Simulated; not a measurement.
Single-point calculation, with input and output: O

The run: single-point calculation of O (Fd-3m, 2 atoms in the cell). Method and program: DFT, LDA, all-electron LAPW, scalar-relativistic, no spin polarisation.

Its volume is 0.58 times that of the source entry. It belongs to a series of runs on one base structure; here: volume scaled by 0.58, LAPW. Figures and captions count atoms from 1; the log counts them from 0 in places.

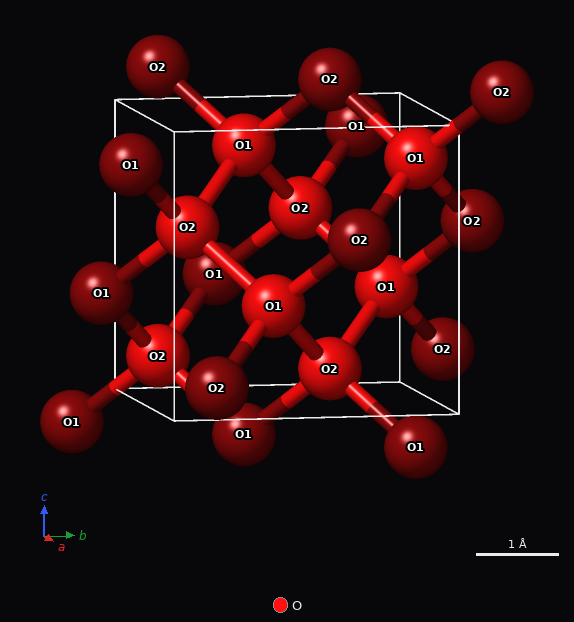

*The structure as given in the input (ball-and-stick view of the cell 4 times as large as that of the calculation, set on its symmetry axes, seen slightly off an axis; neighbours outside the cell are drawn fainter; atoms are numbered from 1 in the order of the input). An atom can appear more than once, as a periodic image.*

Near neighbours in the periodic cell (some may lie outside the picture): O has 4 O at 1.55 Å.

## The input
```yaml
crystal:
  lattice:
    - [0.0, 1.7888140721, 1.7888140721]
    - [1.7888140721, 0.0, 1.7888140721]
    - [1.7888140721, 1.7888140721, 0.0]
  atoms:
    - { symbol: O, position: [-0.125, -0.125, -0.125] }
    - { symbol: O, position: [0.125, 0.125, 0.125] }
kpoints:
  mp_grid: { grid: [14, 14, 14] }
scf:
  occupations: { method: fermi_dirac, width: 0.08 }
hamiltonian:
  xc: lda
  pseudopotentials: { kind: all_electron, lapw: { basis_error: 0.001 } }
output:
  forces: true
  stress: true
  eigenvalues: true
  populations: true
```

Run as:
```bash
dft run input.yaml --threads 1 --pin off --max-ram 2048MiB --backend cpu --events-out ev --progress --plain --runs-dir out
```

## Output
```
O: projections on atomic orbitals take those of the free atom 1s2 2s2 2p4, of charge +0.00 (hamiltonian.pseudopotentials.projection_atoms)
LAPW: plane waves up to 12.105 Å⁻¹, error target 1.0e-3 eV per atom; small_component_spin mean_spin; O in spheres of 0.775 Å, 8 of its electrons in bands, Dirac shells [] (how accurate: hamiltonian.pseudopotentials.lapw.basis_error, Limitations)
Engine: dft, aarch64-unknown-linux-gnu
Pseudopotentials: kind: all_electron
Pseudopotential: O, LAPW, valence charge 8, lapw/all_electron/scalar/gaussian/O, Koelling and Harmon's equation, gaussian nucleus
Functional definition: SPW92
  exchange = slater_x
  correlation = pw_c
Crystal: 2 atoms, lattice volume = 11.448 Å³
Basis set: ecut = 558.2935179918431 eV, 331 PW (Γ), exchange–correlation at level 2
Bands: 12, of which v1, the nominal top of the filled ones, is band 8 counted from 1 (7 counted from 0)
Symmetry: 48 space group operations
Space group: Fd-3m (ITA 227), of the structure as read, at distance tolerance 2.3e-5 Å
k-points: 104 of 2744
Non-local potential: O, projectors of the file, none
Initial density: superposition of atomic densities (chi_scale 0.1, normalization cell)
Initial wavefunctions: plane waves of lowest kinetic energy (no species holds an atomic orbital)
Functional: x = slater, c = lda
iter 1 solved again at ethr=1.48e-3 eV; its pass at ethr=1.00e-1 eV (dr2=2.37e-1 eV) is discarded
SCF iter   1: F=—  HF=-4059.696043 eV  |F-HF|=—  |Δ(HF+E_count)|=         —  Δρ=5.40e-2  dr2=2.36e-1  ethr=1.48e-3  ⟨swp⟩=2.0  Hψ=9579  notcnv=0
preconditioner: auto → none  [metal: Δε(μ)=0.054 eV  Ē_g=20.877 eV  σ=0.080 eV  W_gap=0.17  n_scr=0 (ndim 8)  ℏωp=38.0 eV  f_vac=0.000  D(μ)=1.30/eV (n_scr^D=14)]
iter 2 solved again at ethr=6.93e-5 eV; its pass at ethr=1.48e-3 eV (dr2=1.11e-2 eV) is discarded
SCF iter   2: F=—  HF=-4059.492860 eV  |F-HF|=—  |Δ(HF+E_count)|=   2.03e-1  Δρ=1.16e-2  dr2=1.11e-2  ethr=6.93e-5  ⟨swp⟩=2.0  Hψ=6526  notcnv=0
SCF iter   3: F=—  HF=-4059.487831 eV  |F-HF|=—  |Δ(HF+E_count)|=   5.03e-3  Δρ=2.25e-3  dr2=3.63e-4  ethr=6.93e-5  ⟨swp⟩=2.0  Hψ=3592  notcnv=0
SCF iter   4: F=—  HF=-4059.487618 eV  |F-HF|=—  |Δ(HF+E_count)|=   2.14e-4  Δρ=1.21e-4  dr2=3.86e-7  ethr=2.27e-6  ⟨swp⟩=2.0  Hψ=3592  notcnv=0
SCF iter   5: F=-4059.487618 eV  HF=-4059.487618 eV  |F-HF|=3.71e-9  |Δ(HF+E_count)|=   1.87e-8  Δρ=1.16e-5  dr2=6.61e-9  ethr=2.41e-9  ⟨swp⟩=2.8  Hψ=3965  notcnv=0
SCF 1 converged in 5 iterations: F = -4059.487618 eV  dr2 = 6.61e-9
SCF converged after 5 iterations
Free energy (F): -4059.487618 eV
Harris-Foulkes:  -4059.487618 eV  (|F-HF|=3.71e-9)
Internal energy: -4059.460052 eV  (E = F + TS)
E sigma→0 (E₀):  -4059.473835 eV
Entropy (-TS):   -0.027566 eV (-13.783 meV/atom)
Fermi energy:    13.655861 eV
--- Per-component energies (eV) ---
  E_band       = -1950.454782
  E_kinetic    = 4097.257171
  E_xc         = -439.808884
  E_electrostatic = -7716.908339  (all electrons and nuclei)
  E_smearing   = -0.027566  (= −TS)
  E_closure    = 0.000000  (closes the sum)
  E_atoms      = -4055.928987  (free atoms, spherical and without spin; not in F)
  Σ components = -4059.487618   (vs F -4059.487618, Δ=0.00e0)
  Basis errors (estimates in eV, not in F): energy 4.1e-4 per atom: plane waves 4.0e-4 (2.5e-4 summed), levels above the bands 3.0e-113, relativity 3.4e-9, radial functions 2.9e-6, core shells 0.0e0; eigenvalues (radial functions only) 1.0e-5; not estimated: angular momenta, meshes, grids; target (lapw.basis_error) 1.0e-3; muffin-tin radii O 0.775 Å
--- Forces (eV/Å), atoms counted from 1 ---
  atom   1  O      0.00000000     0.00000000     0.00000000
  atom   2  O      0.00000000     0.00000000     0.00000000
  max |Σ_I F_I| component: 7.40e-17 eV/Å
--- Stress (GPa, compression-positive) ---
      242.023802       0.000000      -0.000000
        0.000000     242.023802       0.000000
       -0.000000       0.000000     242.023802
  P = ⅓ Tr σ = 242.0238 GPa (2420.238 kbar)
--- Band table (eV; the first three rows and the last of 104) ---
  k-point 0: bands = ["-492.1881", "-492.1879", "-16.4676", "4.1607", "5.9370", "5.9370", "5.9370", "11.4766", "11.4766", "11.4766", "25.0888", "40.7137"]
  k-point 1: bands = ["-492.1881", "-492.1879", "-16.3455", "3.0532", "5.7949", "5.7949", "6.6046", "11.6528", "11.6528", "11.7121", "25.3296", "38.7630"]
  k-point 2: bands = ["-492.1881", "-492.1879", "-15.9834", "1.1709", "5.4391", "5.4391", "7.1869", "12.0979", "12.0979", "12.4625", "25.9435", "37.2703"]
  k-point 103: bands = ["-492.1880", "-492.1880", "-9.0676", "-9.0676", "0.6784", "0.6784", "12.4277", "12.4277", "16.1967", "16.1967", "27.5693", "27.5693"]
--- Löwdin populations: 2 sites ---
  site symbol       q [e]
     0      O      7.9685
     1      O      7.9685
  spilling = 0.003941 (of n_electrons = 16.000000)
```

## File populations.tsv
```
# site	symbol	l	j	q
# orbitals = lowdin
# n_electrons = 16.000000
# spilling = 0.003941
# projection_atom_O: 1s2 2s2 2p4
0	O	0_1S	-	1.999681
0	O	0_2S	-	1.926311
0	O	1_2P	-	4.042479
1	O	0_1S	-	1.999681
1	O	0_2S	-	1.926311
1	O	1_2P	-	4.042479
```

## Key numbers

```tsv
quantity	value
outcome	converged
space group (tolerance 0.01 Å)	Fd-3m (227)
electrons in bands	16
free energy	−4059.4876 eV
Fermi energy	13.656 eV
pressure	242.02 GPa
largest force (length of the vector)	under 0.001 eV/Å
hardware	1 thread of Arm Neoverse V1, 112 GiB of memory available, shared host
wall time	9.5 s
peak memory	0.29 GiB
```

## Remarks

The cell is under a pressure of 242 GPa at this level, so it is not at its volume of zero pressure.
